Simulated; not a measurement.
## Geometry relaxation of Ga₄Sb₃As (part 1 of 2)

The run: geometry relaxation of Ga₄Sb₃As (8 atoms in the cell). Method and program: DFT, r2SCAN, plane waves, PAW, no spin polarisation.

The structure was built on a prototype by a generator; it need not be a known phase. The geometry comes from this level: PBE.

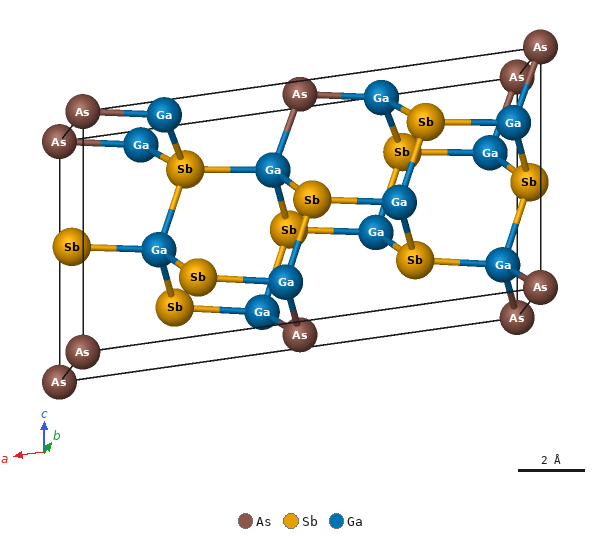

**Figure 1.** The structure as given in the input (ball-and-stick view of the cell 2 times as large as that of the calculation, set on its symmetry axes, seen at an oblique angle).

### Input
```yaml
crystal:
  lattice:
    - [7.145649495, -2.1603945216, -0.0064124341]
    - [7.145649495, 2.1603945216, -0.0064124341]
    - [-1.3058043091, 0.0, 7.3519540449]
  atoms:
    - { symbol: As, position: [-0.000643871, -0.000643871, -0.0005974358] }
    - { symbol: Sb, position: [0.5007542405, 0.5007542405, 0.4998557943] }
    - { symbol: Sb, position: [0.7486668237, 0.7486668237, 0.2442795342] }
    - { symbol: Sb, position: [0.25114102, 0.25114102, 0.7566322049] }
    - { symbol: Ga, position: [0.4421029562, 0.4421029562, 0.8275119799] }
    - { symbol: Ga, position: [0.9400636151, 0.9400636151, 0.2985542041] }
    - { symbol: Ga, position: [0.1771594786, 0.1771594786, 0.0609501449] }
    - { symbol: Ga, position: [0.6907557369, 0.6907557369, 0.5628135734] }
kpoints:
  mp_grid: { grid: [6, 6, 4] }
hamiltonian:
  xc: r2scan
scf:
  occupations: { method: fermi_dirac, width: 0.02 }
relax:
  f_tol: 0.005
  cell: {}
```

Hardware: 4 threads of Arm Neoverse V2, 24 GiB of memory available, shared host.

Run as:
```bash
dft run input.yaml --threads 4 --pin off --max-ram 6451MiB --backend cpu --events-out ev --progress --plain --runs-dir out
```

### What the program printed
```
Engine: dft, aarch64-unknown-linux-gnu
Pseudopotentials: kind: paw
Pseudopotential: As, paw, valence charge 15, recommended cutoff 500 eV (meta_gga), As.paw
Pseudopotential: Sb, paw, valence charge 15, recommended cutoff 500 eV (meta_gga), Sb.paw
Pseudopotential: Ga, paw, valence charge 13, recommended cutoff 500 eV (meta_gga), Ga.paw
Functional definition: r2SCAN
  parameter k0 = 0.174
  parameter k1 = 0.065
  parameter a1 = 4.9479
  exchange = r2scan_x(k0 = k0, k1 = k1, a1 = a1)
  correlation = r2scan_c
Crystal: 8 atoms, lattice volume = 226.954 Å³
Basis set: ecut = 500 eV, 5811 PW (Γ), exchange–correlation on 240×240×240 points (64 copies of the dense FFT grid, shifted against one another)
Bands: 68, of which v1, the nominal top of the filled ones, is band 56 counted from 1 (55 counted from 0)
Symmetry: 2 space group operations
Space group: Cm (ITA 8), of the structure as read, at distance tolerance 6.1e-5 Å
k-points: 47 of 144 (time reversal used)
Non-local potential: As, projectors of the file, l = 0: 2, l = 1: 2, l = 2: 3, l = 3: 1
Non-local potential: Sb, projectors of the file, l = 0: 2, l = 1: 2, l = 2: 2, l = 3: 2
Non-local potential: Ga, projectors of the file, l = 0: 2, l = 1: 2, l = 2: 3, l = 3: 1
PAW form: soft (Blöchl's): semilocal exchange-correlation on the pseudo side does not see the compensation charge
PAW frozen core: As, regenerated for the run's functional (the file was generated under x = pbe(κ = 0.804, μ = 0.2195149727645171), c = pbe(β = 0.06672455060314922))
PAW frozen core: Sb, regenerated for the run's functional (the file was generated under x = pbe(κ = 0.804, μ = 0.2195149727645171), c = pbe(β = 0.06672455060314922))
PAW frozen core: Ga, regenerated for the run's functional (the file was generated under x = pbe(κ = 0.804, μ = 0.2195149727645171), c = pbe(β = 0.06672455060314922))
PAW one-centre angular grid: As, 590 points (default); XC on 160 Gauss nodes
PAW one-centre angular grid: Sb, 590 points (default); XC on 160 Gauss nodes
PAW one-centre angular grid: Ga, 590 points (default); XC on 160 Gauss nodes
Initial density: superposition of atomic densities (neutral atoms: chi_scale 0, normalization atom), corrected by the library's trained network
Initial wavefunctions: pseudopotential atomic-orbital guess
Functional: x = r2scan, c = r2scan; τ floored in thin density (d = 2e-4 eV/Å³)
SCF iter   1: F=—  HF=-39525.084830 eV  |F-HF|=—  |Δ(HF+E_count)|=         —  Δρ=7.68e-3  dr2=5.70e-2  dr2_τ=1.14e-2  ethr=1.77e-3  ⟨swp⟩=6.2  Hψ=11994  notcnv=0  defer=2
preconditioner: auto → Kerker (q_TF=auto, 2.425 Å⁻¹)  [metal: Δε(μ)=0.035 eV  Ē_g=14.593 eV  σ=0.020 eV  W_gap=0.41  n_scr=54 (ndim 8)  ℏωp=20.9 eV  f_vac=0.101  D(μ)=0.33/eV (n_scr^D=0)]
SCF iter   2: F=—  HF=-39525.107413 eV  |F-HF|=—  |Δ(HF+E_count)|=   2.26e-2  Δρ=2.36e-3  dr2=8.05e-3  dr2_τ=1.62e-4  ethr=5.09e-5  ⟨swp⟩=3.0  Hψ=6796  notcnv=0  defer=291
SCF iter   3: F=—  HF=-39525.106417 eV  |F-HF|=—  |Δ(HF+E_count)|=   9.96e-4  Δρ=1.88e-3  dr2=5.12e-3  dr2_τ=3.16e-5  ethr=7.19e-6  ⟨swp⟩=2.0  Hψ=3845  notcnv=0  defer=291
SCF iter   4: F=—  HF=-39525.106158 eV  |F-HF|=—  |Δ(HF+E_count)|=   2.59e-4  Δρ=7.87e-4  dr2=1.44e-3  dr2_τ=7.75e-6  ethr=4.57e-6  ⟨swp⟩=1.1  Hψ=2925  notcnv=0  defer=291
SCF iter   5: F=—  HF=-39525.106083 eV  |F-HF|=—  |Δ(HF+E_count)|=   7.50e-5  Δρ=2.29e-4  dr2=3.91e-4  dr2_τ=9.02e-7  ethr=1.29e-6  ⟨swp⟩=2.0  Hψ=5523  notcnv=0  defer=291
SCF iter   6: F=—  HF=-39525.106027 eV  |F-HF|=—  |Δ(HF+E_count)|=   5.62e-5  Δρ=7.72e-5  dr2=7.70e-5  dr2_τ=2.55e-7  ethr=3.49e-7  ⟨swp⟩=2.0  Hψ=5538  notcnv=0  defer=291
SCF iter   7: F=—  HF=-39525.106094 eV  |F-HF|=—  |Δ(HF+E_count)|=   6.67e-5  Δρ=4.30e-5  dr2=1.50e-5  dr2_τ=4.50e-8  ethr=6.88e-8  ⟨swp⟩=2.0  Hψ=3987  notcnv=0  defer=291
SCF iter   8: F=—  HF=-39525.106094 eV  |F-HF|=—  |Δ(HF+E_count)|=   4.10e-7  Δρ=2.94e-5  dr2=4.21e-6  dr2_τ=1.89e-8  ethr=1.34e-8  ⟨swp⟩=2.0  Hψ=4598  notcnv=0  defer=291
SCF iter   9: F=—  HF=-39525.106093 eV  |F-HF|=—  |Δ(HF+E_count)|=   1.50e-6  Δρ=1.45e-5  dr2=1.48e-6  dr2_τ=4.16e-9  ethr=3.76e-9  ⟨swp⟩=2.0  Hψ=4597  notcnv=0  defer=291
SCF iter  10: F=—  HF=-39525.106093 eV  |F-HF|=—  |Δ(HF+E_count)|=   5.22e-8  Δρ=6.58e-6  dr2=2.73e-7  dr2_τ=1.56e-9  ethr=1.32e-9  ⟨swp⟩=2.0  Hψ=4598  notcnv=0  defer=291
SCF iter  11: F=-39525.106093 eV  HF=-39525.106093 eV  |F-HF|=2.77e-9  |Δ(HF+E_count)|=   1.39e-8  Δρ=2.38e-6  dr2=2.10e-8  dr2_τ=1.07e-10  ethr=8.93e-11  ⟨swp⟩=4.2  Hψ=10727  notcnv=0
SCF 1 converged in 11 iterations: F = -39525.106093 eV  dr2 = 2.10e-8
  greatest PAW one-centre occupation: 0.999 electrons in one spin orbital (limit 2), on the As atom at site 0 (counted from 0), in its partial waves of l = 2
relax step   1: F+E_penalty+E_count = -39525.10609257 eV  Δ(F+E_penalty+E_count) = +0.000e0 eV  max|allowed force component| = 3.462e-2 eV/Å  Δτ_max = 0.0000 Å  P = -2.052 GPa  Ω = 226.954 Å³  (11 SCF iters, dr2 threshold 1.00e-7 eV, accepted)
Crystal: 8 atoms, lattice volume = 213.556 Å³
Basis set: ecut = 500 eV, 5439 PW (Γ), exchange–correlation on 240×240×240 points (64 copies of the dense FFT grid, shifted against one another)
Initial density: handed on by an earlier stage of this run
Initial wavefunctions: those handed on with the density
iter 1 solved again at ethr=1.29e-5 eV; its pass at ethr=3.10e-3 eV (dr2=1.44e-2 eV) is discarded
SCF iter   1: F=—  HF=-39524.990441 eV  |F-HF|=—  |Δ(HF+E_count)|=         —  Δρ=2.49e-3  dr2=1.46e-2  dr2_τ=5.84e-2  ethr=1.29e-5  ⟨swp⟩=3.6  Hψ=14516  notcnv=0
preconditioner: auto → Resta (q_TF=auto, 2.450 Å⁻¹)  ε∞=3.1  [insulator: Δε(μ)=0.161 eV  Ē_g=14.738 eV  σ=0.020 eV  W_gap=0.96  n_scr=54 (ndim 8)  ℏωp=21.6 eV  f_vac=0.065  D(μ)=0.03/eV (n_scr^D=0)  ε∞_Penn≈3.1]
SCF iter   2: F=—  HF=-39525.143482 eV  |F-HF|=—  |Δ(HF+E_count)|=   1.53e-1  Δρ=1.67e-3  dr2=5.63e-3  dr2_τ=4.14e-5  ethr=1.29e-5  ⟨swp⟩=3.6  Hψ=6042  notcnv=0  defer=1
SCF iter   3: F=—  HF=-39525.144430 eV  |F-HF|=—  |Δ(HF+E_count)|=   9.48e-4  Δρ=6.95e-4  dr2=1.31e-3  dr2_τ=1.56e-5  ethr=5.03e-6  ⟨swp⟩=2.0  Hψ=5452  notcnv=0
SCF iter   4: F=—  HF=-39525.144582 eV  |F-HF|=—  |Δ(HF+E_count)|=   1.52e-4  Δρ=3.72e-4  dr2=1.22e-4  dr2_τ=3.05e-6  ethr=1.17e-6  ⟨swp⟩=2.0  Hψ=6381  notcnv=0
SCF iter   5: F=—  HF=-39525.144571 eV  |F-HF|=—  |Δ(HF+E_count)|=   1.12e-5  Δρ=1.25e-4  dr2=2.75e-5  dr2_τ=1.78e-7  ethr=1.09e-7  ⟨swp⟩=2.0  Hψ=5611  notcnv=0
SCF iter   6: F=—  HF=-39525.144577 eV  |F-HF|=—  |Δ(HF+E_count)|=   6.08e-6  Δρ=3.92e-5  dr2=3.21e-6  dr2_τ=3.32e-8  ethr=2.46e-8  ⟨swp⟩=2.0  Hψ=4888  notcnv=0
SCF iter   7: F=-39525.144577 eV  HF=-39525.144577 eV  |F-HF|=1.60e-7  |Δ(HF+E_count)|=   1.93e-7  Δρ=1.36e-5  dr2=3.52e-7  dr2_τ=2.34e-9  ethr=7.14e-10  ⟨swp⟩=5.0  Hψ=11651  notcnv=0
SCF 2 converged in 7 iterations: F = -39525.144577 eV  dr2 = 3.52e-7
relax step   2: F+E_penalty+E_count = -39525.14457683 eV  Δ(F+E_penalty+E_count) = -3.848e-2 eV  max|allowed force component| = 2.077e-1 eV/Å  Δτ_max = 0.0219 Å  P = +1.272 GPa  Ω = 213.556 Å³  energy of the carried Pulay correction = +2.609e-3 eV  (7 SCF iters, dr2 threshold 8.00e-7 eV, accepted)
Crystal: 8 atoms, lattice volume = 218.317 Å³
Basis set: ecut = 500 eV, 5565 PW (Γ), exchange–correlation on 240×240×240 points (64 copies of the dense FFT grid, shifted against one another)
iter 1 solved again at ethr=5.73e-6 eV; its pass at ethr=3.10e-3 eV (dr2=6.42e-3 eV) is discarded
SCF iter   1: F=—  HF=-39525.119995 eV  |F-HF|=—  |Δ(HF+E_count)|=         —  Δρ=2.23e-3  dr2=6.51e-3  dr2_τ=2.02e-2  ethr=5.73e-6  ⟨swp⟩=2.9  Hψ=16625  notcnv=0
automatic band count: iteration 1 solves 65 bands in place of 68: the levels show a gap, and the empty bands left out lie too high to hold charge; the band table lists the bands solved (type scf.n_extra_bands for more)
preconditioner: auto → Resta (q_TF=auto, 2.441 Å⁻¹)  ε∞=3.3  [insulator: Δε(μ)=0.074 eV  Ē_g=14.035 eV  σ=0.020 eV  W_gap=0.73  n_scr=54 (ndim 8)  ℏωp=21.3 eV  f_vac=0.090  D(μ)=0.18/eV (n_scr^D=0)  ε∞_Penn≈3.3]
SCF iter   2: F=—  HF=-39525.165953 eV  |F-HF|=—  |Δ(HF+E_count)|=   4.60e-2  Δρ=1.29e-3  dr2=1.67e-3  dr2_τ=1.80e-5  ethr=5.73e-6  ⟨swp⟩=3.3  Hψ=6035  notcnv=0
SCF iter   3: F=—  HF=-39525.166290 eV  |F-HF|=—  |Δ(HF+E_count)|=   3.37e-4  Δρ=5.65e-4  dr2=4.74e-4  dr2_τ=3.53e-6  ethr=1.49e-6  ⟨swp⟩=1.4  Hψ=3088  notcnv=0
SCF iter   4: F=—  HF=-39525.166516 eV  |F-HF|=—  |Δ(HF+E_count)|=   2.25e-4  Δρ=1.14e-4  dr2=2.56e-5  dr2_τ=3.23e-7  ethr=4.23e-7  ⟨swp⟩=2.0  Hψ=4748  notcnv=0
SCF iter   5: F=—  HF=-39525.166502 eV  |F-HF|=—  |Δ(HF+E_count)|=   1.36e-5  Δρ=5.09e-5  dr2=5.15e-6  dr2_τ=7.53e-8  ethr=2.29e-8  ⟨swp⟩=2.0  Hψ=4747  notcnv=0
SCF iter   6: F=-39525.166503 eV  HF=-39525.166503 eV  |F-HF|=2.05e-7  |Δ(HF+E_count)|=   7.25e-7  Δρ=1.13e-5  dr2=3.77e-7  dr2_τ=6.88e-9  ethr=7.14e-10  ⟨swp⟩=3.0  Hψ=12351  notcnv=0
SCF 3 converged in 6 iterations: F = -39525.166503 eV  dr2 = 3.77e-7
relax step   3: F+E_penalty+E_count = -39525.16650282 eV  Δ(F+E_penalty+E_count) = -2.193e-2 eV  max|allowed force component| = 4.500e-2 eV/Å  Δτ_max = 0.0314 Å  P = -0.081 GPa  Ω = 218.317 Å³  energy of the carried Pulay correction = +1.664e-3 eV  (6 SCF iters, dr2 threshold 8.00e-7 eV, accepted)
Crystal: 8 atoms, lattice volume = 218.159 Å³
iter 1 solved again at ethr=4.64e-7 eV; its pass at ethr=3.10e-3 eV (dr2=5.20e-4 eV) is discarded
SCF iter   1: F=—  HF=-39525.163637 eV  |F-HF|=—  |Δ(HF+E_count)|=         —  Δρ=6.65e-4  dr2=5.13e-4  dr2_τ=2.82e-3  ethr=4.64e-7  ⟨swp⟩=2.3  Hψ=11945  notcnv=0
automatic band count: iteration 1 solves 65 bands in place of 68: the levels show a gap, and the empty bands left out lie too high to hold charge; the band table lists the bands solved (type scf.n_extra_bands for more)
preconditioner: auto → Resta (q_TF=auto, 2.441 Å⁻¹)  ε∞=3.3  [insulator: Δε(μ)=0.083 eV  Ē_g=14.046 eV  σ=0.020 eV  W_gap=0.78  n_scr=54 (ndim 8)  ℏωp=21.3 eV  f_vac=0.085  D(μ)=0.15/eV (n_scr^D=0)  ε∞_Penn≈3.3]
SCF iter   2: F=—  HF=-39525.166879 eV  |F-HF|=—  |Δ(HF+E_count)|=   3.24e-3  Δρ=3.93e-4  dr2=1.30e-4  dr2_τ=1.91e-6  ethr=4.58e-7  ⟨swp⟩=3.0  Hψ=5712  notcnv=0
SCF iter   3: F=—  HF=-39525.166902 eV  |F-HF|=—  |Δ(HF+E_count)|=   2.32e-5  Δρ=1.79e-4  dr2=3.54e-5  dr2_τ=2.19e-7  ethr=1.16e-7  ⟨swp⟩=1.0  Hψ=3056  notcnv=0
SCF iter   4: F=—  HF=-39525.166987 eV  |F-HF|=—  |Δ(HF+E_count)|=   8.44e-5  Δρ=2.67e-5  dr2=2.17e-6  dr2_τ=2.95e-8  ethr=3.16e-8  ⟨swp⟩=2.0  Hψ=5687  notcnv=0
SCF iter   5: F=—  HF=-39525.166986 eV  |F-HF|=—  |Δ(HF+E_count)|=   7.38e-7  Δρ=1.28e-5  dr2=4.39e-7  dr2_τ=5.44e-9  ethr=1.94e-9  ⟨swp⟩=2.0  Hψ=5680  notcnv=0
SCF iter   6: F=-39525.166986 eV  HF=-39525.166986 eV  |F-HF|=1.06e-8  |Δ(HF+E_count)|=   1.38e-7  Δρ=3.34e-6  dr2=2.58e-8  dr2_τ=5.06e-10  ethr=1.13e-10  ⟨swp⟩=4.8  Hψ=10363  notcnv=0
SCF 4 converged in 6 iterations: F = -39525.166986 eV  dr2 = 2.58e-8
relax step   4: F+E_penalty+E_count = -39525.16698613 eV  Δ(F+E_penalty+E_count) = -4.833e-4 eV  max|allowed force component| = 2.149e-2 eV/Å  Δτ_max = 0.0112 Å  P = -0.032 GPa  Ω = 218.159 Å³  energy of the carried Pulay correction = +1.695e-3 eV  (6 SCF iters, dr2 threshold 1.27e-7 eV, accepted)
Crystal: 8 atoms, lattice volume = 218.032 Å³
Basis set: ecut = 500 eV, 5561 PW (Γ), exchange–correlation on 240×240×240 points (64 copies of the dense FFT grid, shifted against one another)
iter 1 solved again at ethr=3.34e-8 eV; its pass at ethr=3.10e-3 eV (dr2=3.74e-5 eV) is discarded
SCF iter   1: F=—  HF=-39525.166752 eV  |F-HF|=—  |Δ(HF+E_count)|=         —  Δρ=1.54e-4  dr2=3.53e-5  dr2_τ=2.56e-4  ethr=3.34e-8  ⟨swp⟩=2.6  Hψ=13464  notcnv=0
automatic band count: iteration 1 solves 65 bands in place of 68: the levels show a gap, and the empty bands left out lie too high to hold charge; the band table lists the bands solved (type scf.n_extra_bands for more)
preconditioner: auto → Resta (q_TF=auto, 2.442 Å⁻¹)  ε∞=3.3  [insulator: Δε(μ)=0.080 eV  Ē_g=14.048 eV  σ=0.020 eV  W_gap=0.76  n_scr=54 (ndim 8)  ℏωp=21.3 eV  f_vac=0.085  D(μ)=0.16/eV (n_scr^D=0)  ε∞_Penn≈3.3]
SCF iter   2: F=—  HF=-39525.167016 eV  |F-HF|=—  |Δ(HF+E_count)|=   2.64e-4  Δρ=9.58e-5  dr2=9.93e-6  dr2_τ=1.54e-7  ethr=3.15e-8  ⟨swp⟩=2.8  Hψ=5260  notcnv=0
SCF iter   3: F=—  HF=-39525.167087 eV  |F-HF|=—  |Δ(HF+E_count)|=   7.04e-5  Δρ=4.52e-5  dr2=2.74e-6  dr2_τ=1.63e-8  ethr=8.86e-9  ⟨swp⟩=1.0  Hψ=3057  notcnv=0
SCF iter   4: F=—  HF=-39525.167087 eV  |F-HF|=—  |Δ(HF+E_count)|=   5.56e-7  Δρ=7.57e-6  dr2=1.52e-7  dr2_τ=2.42e-9  ethr=2.45e-9  ⟨swp⟩=2.0  Hψ=5687  notcnv=0
SCF iter   5: F=—  HF=-39525.167087 eV  |F-HF|=—  |Δ(HF+E_count)|=   8.39e-8  Δρ=3.35e-6  dr2=2.97e-8  dr2_τ=4.98e-10  ethr=2.58e-11  ⟨swp⟩=5.0  Hψ=12431  notcnv=0
SCF iter   6: F=-39525.167087 eV  HF=-39525.167087 eV  |F-HF|=1.41e-9  |Δ(HF+E_count)|=   1.09e-8  Δρ=9.56e-7  dr2=2.17e-9  dr2_τ=3.98e-11  ethr=2.58e-11  ⟨swp⟩=4.0  Hψ=9939  notcnv=0
SCF 5 converged in 6 iterations: F = -39525.167087 eV  dr2 = 2.17e-9
```

Run time: the r2SCAN relaxation behind this (8 atoms in its input) took 2.6 min of wall time on 4 threads of Arm Neoverse V2. The machine was shared, and the program was a development build.
